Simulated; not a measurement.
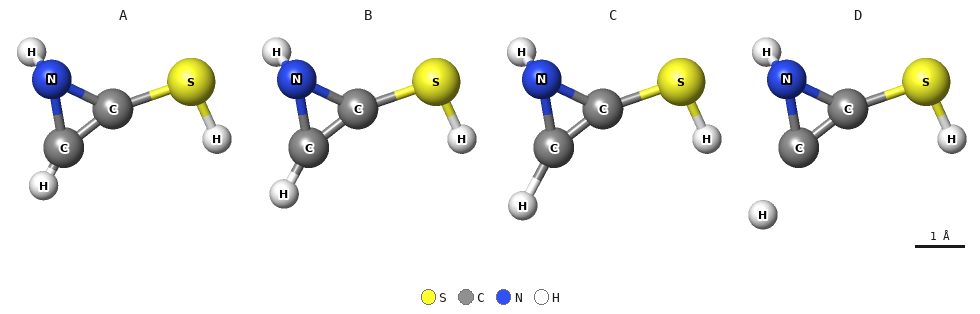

A scan of C2H3NS along one coordinate. A ball-and-stick model, seen face on.

Level of theory: wB97M-V (def2-TZVPP), on geometries moved rigidly from the minimum at PBE0-D4/def2-TZVP. Energies are counted from the PBE0-D4/def2-TZVP minimum geometry at the same level.

What is being scanned?

The C–H bond length is varied, with the rest of the molecule carried along rigidly. In the frames the distance is 0.879 Å (A), 1.072 Å (B), 1.344 Å (C), 1.555 Å (D). Their energies are 98.1 kJ/mol, 0.0 kJ/mol, 85.6 kJ/mol, 194.9 kJ/mol.

Run times: 10 timed runs behind this (inputs of 7 atoms) took 4.3 to 4.7 s of wall time each (median 4.4 s), on 2 threads (processor not recorded). The program was a development build.
